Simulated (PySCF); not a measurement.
# Geometry relaxation of AlH2Cl3O

- system: AlH2Cl3O
- method: PBE0-D3(BJ)/def2-SVPD geometry optimisation, gas phase (PySCF 2.14.0)

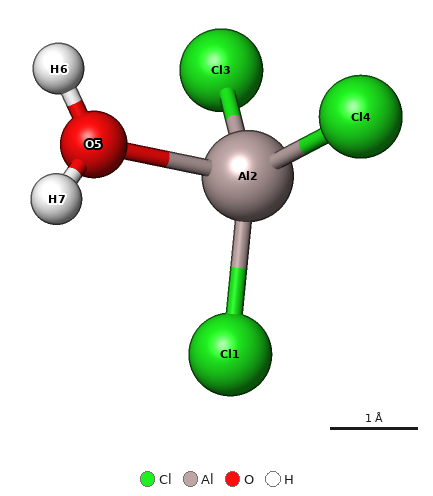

*The starting structure (ball-and-stick view, seen at a tilt; atoms are numbered from 1 in the order of the input). Sticks mark near contacts.*

Bond lengths as drawn: Al–Cl 2.07 to 2.09 Å, Al–O 2.04 Å and H–O 0.97 to 0.98 Å.

### Results in brief

```tsv
quantity	value
outcome	converged
total energy	−1698.535806 hartree
dipole moment	5.17 D
point group	Cs
hardware	1 CPU thread, shared host
wall time	2.6 min
peak memory	0.63 GiB
```

### Input file
```
{"job": {"xc": "PBE0", "basis": "def2-SVPD", "d3": "d3bj", "grid": 2, "kind": "geom", "shake": 0.01}, "charge": 0, "multiplicity": 1, "parts": [{"atoms": "0-3", "charge": 0, "multiplicity": 1}, {"atoms": "4-6", "charge": 0, "multiplicity": 1}]}
Cl     0.073518    -1.013536     1.949197
Al    -0.475910     0.318467     0.452854
Cl    -2.380691     0.282991    -0.352462
Cl     1.070229     1.017951    -0.767372
O     -0.730580     1.955521     1.642598
H     -1.194201     2.763982     1.370218
H     -0.217622     2.116097     2.461283
```

The first line tells a small driver script what to run in PySCF; the rest is the geometry in Å.

Command:
```bash
OMP_NUM_THREADS=1 python <driver script> task.json out
```

### What the program printed
```
step   0  E = -1698.53168469  max force = 0.016943
step   1  E = -1698.53338180  max force = 0.013279
step   2  E = -1698.53465768  max force = 0.004321
step   3  E = -1698.53481083  max force = 0.001077
step   4  E = -1698.53486618  max force = 0.001333
step   5  E = -1698.53490107  max force = 0.001174
step   6  E = -1698.53494439  max force = 0.001422
step   7  E = -1698.53498263  max force = 0.001375
step   8  E = -1698.53503451  max force = 0.002037
step   9  E = -1698.53510696  max force = 0.002431
step  10  E = -1698.53515306  max force = 0.001643
step  11  E = -1698.53516001  max force = 0.000629
step  12  E = -1698.53518708  max force = 0.000383
step  13  E = -1698.53519966  max force = 0.000467
step  14  E = -1698.53523441  max force = 0.000846
step  15  E = -1698.53528927  max force = 0.001380
step  16  E = -1698.53538457  max force = 0.001546
step  17  E = -1698.53551838  max force = 0.001244
step  18  E = -1698.53564049  max force = 0.001405
step  19  E = -1698.53573296  max force = 0.001500
step  20  E = -1698.53574684  max force = 0.001419
step  21  E = -1698.53580185  max force = 0.000454
step  22  E = -1698.53580551  max force = 0.000431
optimisation converged
```

### Trajectory as extended XYZ (Å, eV, eV/Å), 23 frames, from step=0 to step=22
```
7
Properties=species:S:1:pos:R:3:forces:R:3 step=0 energy=-46219.40134
Cl    0.0735   -1.0135    1.9492    0.1596  -0.4821   0.5021
Al   -0.4759    0.3185    0.4528    0.2233   0.8713   0.4567
Cl   -2.3807    0.2830   -0.3525   -0.7768  -0.0755  -0.3662
Cl    1.0702    1.0179   -0.7674    0.3705   0.1026  -0.3743
O    -0.7306    1.9555    1.6426    0.1962   0.1136   0.4294
H    -1.1942    2.7640    1.3702    0.2159  -0.3655   0.0675
H    -0.2176    2.1161    2.4613   -0.3887  -0.1644  -0.7153
7
Properties=species:S:1:pos:R:3:forces:R:3 step=1 energy=-46219.44752
Cl    0.0603   -0.9818    1.9420   -0.0067   0.0859  -0.1551
Al   -0.4979    0.4545    0.4586    0.0282  -0.6828  -0.5259
Cl   -2.4457    0.3702   -0.4002    0.1707   0.0038   0.0607
Cl    1.0608    1.1110   -0.8357   -0.1164  -0.0477   0.0972
O    -0.7269    1.8658    1.6651   -0.2055   0.5283   0.3161
H    -1.1601    2.7089    1.4948   -0.0065   0.0511  -0.0586
H    -0.1465    1.9097    2.4291    0.1362   0.0614   0.2656
7
Properties=species:S:1:pos:R:3:forces:R:3 step=2 energy=-46219.48224
Cl    0.0732   -1.0153    1.9085   -0.0271   0.0899  -0.0931
Al   -0.4980    0.4315    0.4497    0.0151  -0.2222  -0.0799
Cl   -2.4387    0.3520   -0.4092    0.0928   0.0215   0.0632
Cl    1.0526    1.0901   -0.8429   -0.0604   0.0084   0.0574
O    -0.7304    1.8928    1.6941   -0.0069   0.0206   0.0782
H    -1.1580    2.7311    1.4841    0.0641   0.0107   0.0323
H    -0.1568    1.9559    2.4693   -0.0776   0.0710  -0.0580
7
Properties=species:S:1:pos:R:3:forces:R:3 step=3 energy=-46219.48641
Cl    0.0839   -1.0213    1.9022   -0.0199   0.0305  -0.0404
Al   -0.4980    0.4164    0.4481    0.0204  -0.0554   0.0127
Cl   -2.4365    0.3526   -0.4036    0.0174  -0.0019   0.0287
Cl    1.0462    1.0929   -0.8364   -0.0090   0.0179   0.0044
O    -0.7339    1.8939    1.6956   -0.0316  -0.0416   0.0103
H    -1.1513    2.7342    1.4757    0.0351   0.0157  -0.0067
H    -0.1665    1.9694    2.4721   -0.0124   0.0348  -0.0090
7
Properties=species:S:1:pos:R:3:forces:R:3 step=4 energy=-46219.48791
Cl    0.0873   -1.0313    1.8935    0.0023  -0.0090   0.0023
Al   -0.4956    0.4092    0.4497    0.0223   0.0150   0.0506
Cl   -2.4362    0.3444   -0.3895   -0.0253  -0.0041  -0.0036
Cl    1.0412    1.1051   -0.8308    0.0091   0.0201  -0.0185
O    -0.7370    1.8932    1.6986   -0.0494  -0.0685  -0.0257
H    -1.1424    2.7332    1.4566    0.0273   0.0258  -0.0048
H    -0.1733    1.9843    2.4755    0.0137   0.0207  -0.0002
7
Properties=species:S:1:pos:R:3:forces:R:3 step=5 energy=-46219.48886
Cl    0.0941   -1.0402    1.8887    0.0156  -0.0236   0.0210
Al   -0.4941    0.4034    0.4541    0.0166   0.0445   0.0495
Cl   -2.4379    0.3337   -0.3753   -0.0344  -0.0077  -0.0189
Cl    1.0336    1.1215   -0.8254    0.0115   0.0132  -0.0251
O    -0.7422    1.8908    1.7003   -0.0604  -0.0483  -0.0168
H    -1.1318    2.7320    1.4366    0.0222   0.0194  -0.0075
H    -0.1778    1.9970    2.4747    0.0288   0.0025  -0.0022
7
Properties=species:S:1:pos:R:3:forces:R:3 step=6 energy=-46219.49004
Cl    0.1119   -1.0512    1.8848    0.0276  -0.0254   0.0309
Al   -0.4936    0.3962    0.4646    0.0014   0.0519   0.0236
Cl   -2.4425    0.3100   -0.3532   -0.0204  -0.0123  -0.0245
Cl    1.0153    1.1526   -0.8179    0.0056  -0.0009  -0.0218
O    -0.7544    1.8858    1.7048   -0.0731  -0.0051   0.0035
H    -1.1111    2.7287    1.4010    0.0152   0.0133  -0.0032
H    -0.1817    2.0160    2.4695    0.0437  -0.0215  -0.0085
7
Properties=species:S:1:pos:R:3:forces:R:3 step=7 energy=-46219.49108
Cl    0.1386   -1.0552    1.8855    0.0302  -0.0103   0.0269
Al   -0.4956    0.3912    0.4779   -0.0197   0.0293  -0.0189
Cl   -2.4477    0.2760   -0.3327    0.0101  -0.0150  -0.0148
Cl    0.9890    1.1871   -0.8128   -0.0032  -0.0142  -0.0072
O    -0.7718    1.8814    1.7110   -0.0707   0.0490   0.0237
H    -1.0872    2.7258    1.3659    0.0046   0.0055   0.0023
H    -0.1814    2.0318    2.4589    0.0487  -0.0444  -0.0120
7
Properties=species:S:1:pos:R:3:forces:R:3 step=8 energy=-46219.49249
Cl    0.1733   -1.0456    1.8939    0.0197   0.0184   0.0103
Al   -0.5008    0.3894    0.4916   -0.0411  -0.0163  -0.0726
Cl   -2.4523    0.2309   -0.3179    0.0477  -0.0140   0.0094
Cl    0.9567    1.2196   -0.8125   -0.0116  -0.0228   0.0158
O    -0.7932    1.8795    1.7173   -0.0412   0.1047   0.0429
H    -1.0653    2.7261    1.3399   -0.0082  -0.0098   0.0044
H    -0.1746    2.0383    2.4415    0.0347  -0.0602  -0.0102
7
Properties=species:S:1:pos:R:3:forces:R:3 step=9 energy=-46219.49446
Cl    0.2060   -1.0175    1.9112   -0.0033   0.0462  -0.0126
Al   -0.5086    0.3915    0.4985   -0.0484  -0.0502  -0.1196
Cl   -2.4536    0.1842   -0.3172    0.0697  -0.0092   0.0399
Cl    0.9304    1.2344   -0.8206   -0.0172  -0.0217   0.0367
O    -0.8108    1.8821    1.7193    0.0090   0.1250   0.0659
H    -1.0590    2.7373    1.3429   -0.0100  -0.0398  -0.0088
H    -0.1603    2.0262    2.4195    0.0002  -0.0502  -0.0015
7
Properties=species:S:1:pos:R:3:forces:R:3 step=10 energy=-46219.49572
Cl    0.2282   -0.9889    1.9226   -0.0072   0.0243  -0.0091
Al   -0.5159    0.3933    0.4988   -0.0325  -0.0434  -0.0845
Cl   -2.4547    0.1505   -0.3149    0.0463  -0.0045   0.0395
Cl    0.9115    1.2446   -0.8260   -0.0100  -0.0065   0.0284
O    -0.8221    1.8842    1.7249    0.0203   0.0430   0.0101
H    -1.0524    2.7401    1.3397    0.0039  -0.0020   0.0151
H    -0.1507    2.0144    2.4084   -0.0207  -0.0110   0.0004
7
Properties=species:S:1:pos:R:3:forces:R:3 step=11 energy=-46219.49591
Cl    0.2245   -0.9685    1.9282   -0.0006   0.0004   0.0042
Al   -0.5180    0.3948    0.4856   -0.0069   0.0229  -0.0323
Cl   -2.4529    0.1417   -0.3237   -0.0037  -0.0056   0.0172
Cl    0.9189    1.2280   -0.8365   -0.0009   0.0052   0.0044
O    -0.8168    1.8897    1.7176    0.0180  -0.0148   0.0132
H    -1.0639    2.7580    1.3750    0.0150  -0.0142  -0.0204
H    -0.1479    1.9943    2.4075   -0.0209   0.0061   0.0138
7
Properties=species:S:1:pos:R:3:forces:R:3 step=12 energy=-46219.49664
Cl    0.2306   -0.9703    1.9247    0.0072  -0.0089   0.0093
Al   -0.5184    0.3939    0.4876   -0.0051   0.0165  -0.0064
Cl   -2.4552    0.1333   -0.3128   -0.0100  -0.0040   0.0052
Cl    0.9104    1.2416   -0.8338    0.0013   0.0059  -0.0014
O    -0.8208    1.8880    1.7216    0.0083  -0.0155  -0.0197
H    -1.0506    2.7517    1.3560    0.0097   0.0075  -0.0007
H    -0.1520    1.9999    2.4103   -0.0114  -0.0015   0.0137
7
Properties=species:S:1:pos:R:3:forces:R:3 step=13 energy=-46219.49699
Cl    0.2361   -0.9681    1.9232    0.0081  -0.0089   0.0068
Al   -0.5193    0.3938    0.4871   -0.0030   0.0118   0.0082
Cl   -2.4578    0.1252   -0.3057   -0.0107  -0.0035  -0.0023
Cl    0.9040    1.2502   -0.8348    0.0007   0.0041  -0.0056
O    -0.8227    1.8876    1.7215    0.0074  -0.0008  -0.0240
H    -1.0396    2.7519    1.3491    0.0061   0.0074   0.0031
H    -0.1567    1.9976    2.4133   -0.0085  -0.0101   0.0138
7
Properties=species:S:1:pos:R:3:forces:R:3 step=14 energy=-46219.49793
Cl    0.2503   -0.9578    1.9188    0.0058  -0.0045  -0.0032
Al   -0.5230    0.3957    0.4820    0.0062   0.0006   0.0435
Cl   -2.4658    0.1030   -0.2893   -0.0106  -0.0017  -0.0192
Cl    0.8868    1.2691   -0.8432   -0.0038   0.0000  -0.0158
O    -0.8251    1.8882    1.7185    0.0037   0.0289  -0.0240
H    -1.0058    2.7587    1.3405    0.0024   0.0030   0.0067
H    -0.1735    1.9811    2.4265   -0.0038  -0.0262   0.0120
7
Properties=species:S:1:pos:R:3:forces:R:3 step=15 energy=-46219.49943
Cl    0.2677   -0.9411    1.9125   -0.0015   0.0034  -0.0155
Al   -0.5294    0.4004    0.4739    0.0183  -0.0138   0.0710
Cl   -2.4762    0.0758   -0.2727   -0.0063   0.0003  -0.0303
Cl    0.8629    1.2891   -0.8596   -0.0109  -0.0033  -0.0234
O    -0.8253    1.8911    1.7131   -0.0026   0.0534  -0.0156
H    -0.9562    2.7722    1.3389    0.0032  -0.0023   0.0053
H    -0.1996    1.9507    2.4476   -0.0001  -0.0376   0.0085
7
Properties=species:S:1:pos:R:3:forces:R:3 step=16 energy=-46219.50202
Cl    0.2888   -0.9172    1.9034   -0.0147   0.0139  -0.0279
Al   -0.5398    0.4088    0.4631    0.0329  -0.0325   0.0795
Cl   -2.4896    0.0420   -0.2551    0.0046   0.0033  -0.0299
Cl    0.8284    1.3112   -0.8867   -0.0206  -0.0054  -0.0240
O    -0.8222    1.8974    1.7055   -0.0135   0.0710   0.0004
H    -0.8820    2.7923    1.3462    0.0086  -0.0091  -0.0008
H    -0.2396    1.9037    2.4772    0.0027  -0.0411   0.0028
7
Properties=species:S:1:pos:R:3:forces:R:3 step=17 energy=-46219.50566
Cl    0.3130   -0.8863    1.8915   -0.0321   0.0237  -0.0341
Al   -0.5552    0.4217    0.4524    0.0465  -0.0518   0.0474
Cl   -2.5051    0.0006   -0.2367    0.0210   0.0096  -0.0101
Cl    0.7777    1.3351   -0.9264   -0.0287  -0.0040  -0.0108
O    -0.8146    1.9098    1.6966   -0.0299   0.0640   0.0233
H    -0.7736    2.8162    1.3647    0.0184  -0.0155  -0.0117
H    -0.2982    1.8410    2.5116    0.0049  -0.0258  -0.0039
7
Properties=species:S:1:pos:R:3:forces:R:3 step=18 energy=-46219.50898
Cl    0.3530   -0.8410    1.8756   -0.0381   0.0127  -0.0384
Al   -0.5759    0.4360    0.4409    0.0722  -0.0558   0.0406
Cl   -2.5231   -0.0673   -0.1955    0.0236   0.0166   0.0021
Cl    0.6975    1.3802   -0.9741   -0.0308   0.0004  -0.0045
O    -0.8098    1.9292    1.6841   -0.0555   0.0589   0.0352
H    -0.6090    2.8245    1.3808    0.0191  -0.0205  -0.0268
H    -0.3889    1.7765    2.5420    0.0094  -0.0124  -0.0081
7
Properties=species:S:1:pos:R:3:forces:R:3 step=19 energy=-46219.51150
Cl    0.3838   -0.8208    1.8607   -0.0313   0.0272  -0.0381
Al   -0.5889    0.4453    0.4445    0.0424  -0.0771  -0.0109
Cl   -2.5310   -0.1164   -0.1590    0.0316   0.0273   0.0205
Cl    0.6261    1.4214   -1.0025   -0.0213   0.0025   0.0217
O    -0.8142    1.9509    1.6757   -0.0384   0.0188   0.0348
H    -0.4695    2.8041    1.3782    0.0130  -0.0131  -0.0212
H    -0.4622    1.7536    2.5560    0.0041   0.0144  -0.0069
7
Properties=species:S:1:pos:R:3:forces:R:3 step=20 energy=-46219.51188
Cl    0.4157   -0.8052    1.8511   -0.0022   0.0170  -0.0332
Al   -0.5971    0.4451    0.4527   -0.0345  -0.0730   0.0153
Cl   -2.5368   -0.1494   -0.1198    0.0149   0.0111   0.0089
Cl    0.5683    1.4668   -1.0041    0.0070   0.0058   0.0178
O    -0.8329    1.9675    1.6700    0.0407  -0.0232  -0.0086
H    -0.3640    2.7489    1.3435   -0.0089   0.0514   0.0053
H    -0.5092    1.7642    2.5603   -0.0171   0.0108  -0.0055
7
Properties=species:S:1:pos:R:3:forces:R:3 step=21 energy=-46219.51337
Cl    0.3975   -0.8343    1.8472   -0.0031   0.0072  -0.0088
Al   -0.5888    0.4358    0.4523   -0.0205  -0.0097   0.0045
Cl   -2.5358   -0.1164   -0.1369    0.0032  -0.0017   0.0094
Cl    0.5995    1.4428   -0.9947    0.0135   0.0083  -0.0010
O    -0.8217    1.9584    1.6718    0.0233   0.0019   0.0154
H    -0.4166    2.7769    1.3511   -0.0066  -0.0077  -0.0103
H    -0.4902    1.7749    2.5629   -0.0098   0.0017  -0.0091
7
Properties=species:S:1:pos:R:3:forces:R:3 step=22 energy=-46219.51347
Cl    0.3992   -0.8330    1.8445    0.0010  -0.0012  -0.0074
Al   -0.5901    0.4352    0.4506   -0.0070  -0.0005   0.0222
Cl   -2.5385   -0.1190   -0.1298   -0.0034  -0.0016  -0.0008
Cl    0.5987    1.4459   -0.9939    0.0067   0.0043  -0.0063
O    -0.8202    1.9584    1.6702    0.0093   0.0053   0.0002
H    -0.4109    2.7745    1.3487   -0.0036  -0.0047  -0.0063
H    -0.4943    1.7762    2.5634   -0.0030  -0.0016  -0.0016
```

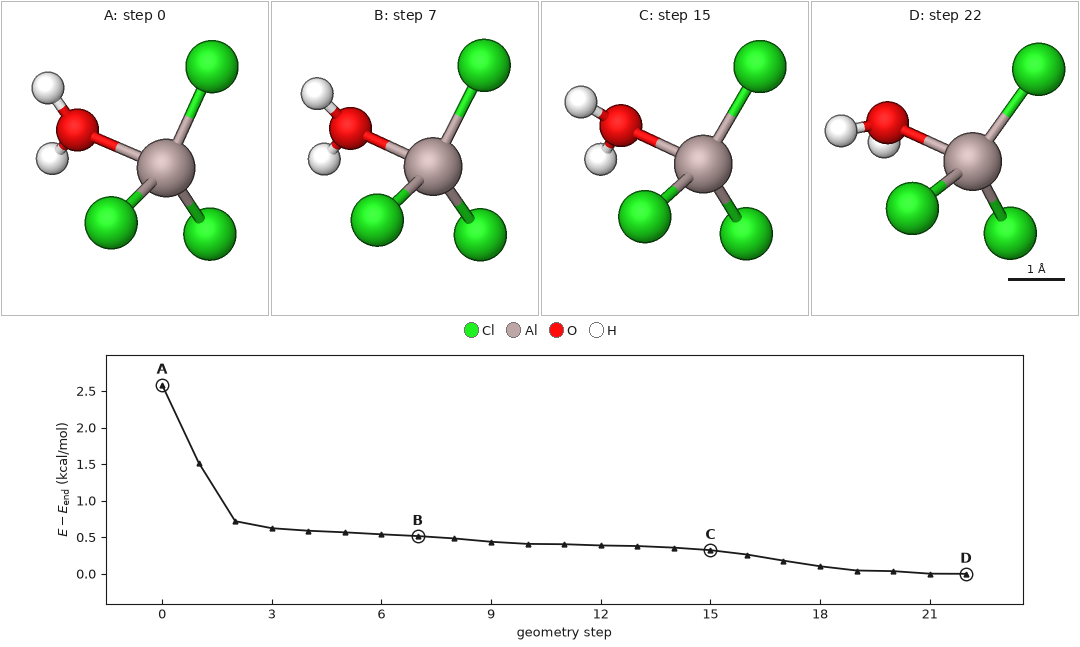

*Frames of the relaxation (ball-and-stick view, seen at a tilt) above the curves, on which the letters mark them (steps are counted from 0).*

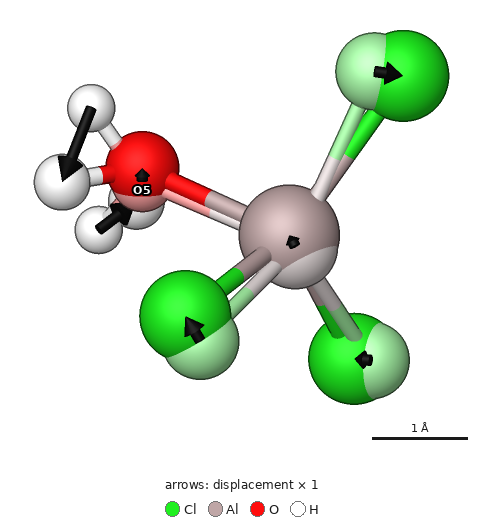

*Start (faint) and end (solid) with the displacements as black arrows, at true length (ball-and-stick view, seen at a tilt). The two geometries are laid on each other by the best rigid fit.*

The atom that moves furthest after the best rigid fit is H6 (0.87 Å). By element the largest moves are H 0.87 Å, Cl 0.31 Å, O 0.14 Å, Al 0.14 Å. Distances before and after: Al2–O5 2.040 → 1.965 Å, Cl1–Al2 2.077 → 2.128 Å, Al2–Cl3 2.068 → 2.107 Å, Al2–Cl4 2.090 → 2.126 Å. Among the angles that change: Al2–O5–H6 124.4° → 113.4°, Cl3–Al2–O5 97.2° → 105.5°, Cl1–Al2–Cl3 120.9° → 117.0°. After 22 geometry steps the energy has fallen by 2.59 kcal/mol. The largest force component goes from 0.87 to 0.022 eV/Å. (Atoms are counted from 1 in the order of the input.)

Hardware: one thread of Intel Xeon Platinum 8488C. The machine was shared with other jobs.
